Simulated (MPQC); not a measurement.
# SiCl2 (SMILES Cl[Si]Cl), run twice

Aim: energy and gradient of SiCl2 at HF/6-31+G* (spherical functions).

The calculation is run with MPQC 2.3.1.

6 further runs of the same task are left out: 6 set aside as unsound or not needed.

## Step 1: The system as given

SiCl2: 3 atoms, total charge 0, spin state singlet. SMILES: `Cl[Si]Cl`. The shape is that of a GFN2-xTB optimisation.

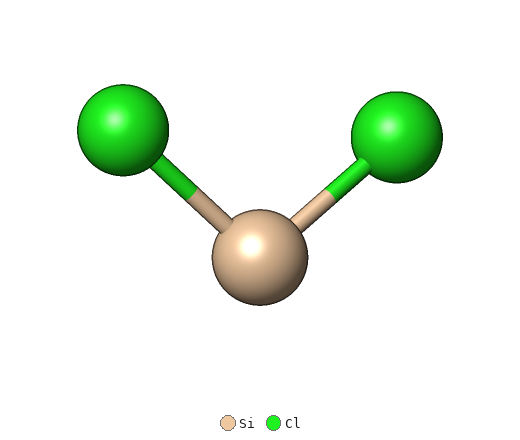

Viewed from a chosen angle; silicon light orange, chlorine green.

## Step 2: Try one

input.in reads:

```
molecule<Molecule>: (
   symmetry = c1
   unit = angstrom
   { atoms geometry } = {
      Si [ 0.005140    -0.006950    -0.869340 ]
      Cl [ 1.581630    -0.018940     0.444080 ]
      Cl [ -1.586770     0.025890     0.425270 ]
   }
)
basis<GaussianBasisSet>: (
   name = "6-31+G*"
   molecule = $:molecule
   puream = yes
)
mpqc: (
   checkpoint = no
   savestate = no
   restart = no
   do_energy = yes
   do_gradient = yes
   optimize = no
   mole<HF>: (
      molecule = $:molecule
      basis = $:basis
      total_charge = 0
      memory = 1000000000
      print_evals = yes
      print_npa = yes
      maxiter = 85
      guess_wavefunction<CLHF>: (
         molecule = $:molecule
         total_charge = 0
         memory = 1000000000
         value_accuracy = 1e-3
         basis<GaussianBasisSet>: (
            name = "STO-3G"
            molecule = $:molecule
         )
      )
   )
)
```

Command:

```console
$ mpqc input.in > input.out
```

Output:

```text
MPQC: Massively Parallel Quantum Chemistry
                                   Version 2.3.1

  Using IntegralV3 by default for molecular integrals evaluation

ClassDesc::load_class("HF"): load failed
Either "HF" is an invalid class name or the code
for "HF" was not linked into the executable.
Signal: Segmentation fault (11)
```

Run time: 0.06 s. Hardware: 1 thread of Arm Neoverse V1, shared host.

## Step 3: Reading the log

The input was rejected.

The telling line is `Either "HF" is an invalid class name or the code`. The cause is that the input text is malformed or holds a word that the program doesn't know.

## Step 4: The mended input

run.in reads:

```
% Cl2Si
molecule<Molecule>: (
   symmetry = c1
   unit = angstrom
   { atoms geometry } = {
      Si [ 0.005140 -0.006950 -0.869340 ]
      Cl [ 1.581630 -0.018940 0.444080 ]
      Cl [ -1.586770 0.025890 0.425270 ]
   }
)
basis<GaussianBasisSet>: (
   name = "6-31+G*"
   molecule = $:molecule
   puream = yes
)
mpqc: (
   checkpoint = no
   savestate = no
   restart = no
   do_energy = yes
   do_gradient = yes
   optimize = no
   mole<CLHF>: (
      molecule = $:molecule
      basis = $:basis
      total_charge = 0
      memory = 1000000000
      print_evals = yes
      print_npa = yes
      maxiter = 60
      guess_wavefunction<CLHF>: (
         molecule = $:molecule
         total_charge = 0
         memory = 1000000000
         value_accuracy = 1e-3
         basis<GaussianBasisSet>: (
            name = "STO-3G"
            molecule = $:molecule
         )
      )
   )
)
```

Command:

```console
$ mpqc -o run.out run.in
```

Output:

```text
MPQC: Massively Parallel Quantum Chemistry
[...]
      CLSCF::init: total charge = 0
[...]
      nbasis = 27
[...]
      iter     1 energy = -1194.0905946220 delta = 5.25698e-01
[...]
  LUMO is    25   A =   0.000141
  total scf energy = -1207.9404168171
[...]
Value of the MolecularEnergy: -1207.9404168171
  Gradient of the MolecularEnergy:
      1   -0.0000350027
      2    0.0001078880
      3    0.0135755859
      4   -0.0097753570
      5    0.0000844687
      6   -0.0068645596
      7    0.0098103597
      8   -0.0001923567
      9   -0.0067110263
  Function Parameters:
    value_accuracy    = 2.427114e-09 (1.000000e-08) (computed)
[...]
      symmetry = c1
[...]
```

Run time: 2.9 s. Hardware: 1 thread of Arm Neoverse V1, shared host.

## Step 5: What came out

At HF/6-31+G* (spherical functions):

```
                quantity           value
            total energy  -1207.94042 Eh
             HOMO energy       -10.28 eV
             LUMO energy         0.00 eV
           HOMO–LUMO gap        10.29 eV
largest force on an atom      0.698 eV/Å
```

In words: The largest force is 0.70 eV/Å: the shape isn't a stationary point for this species at this level.
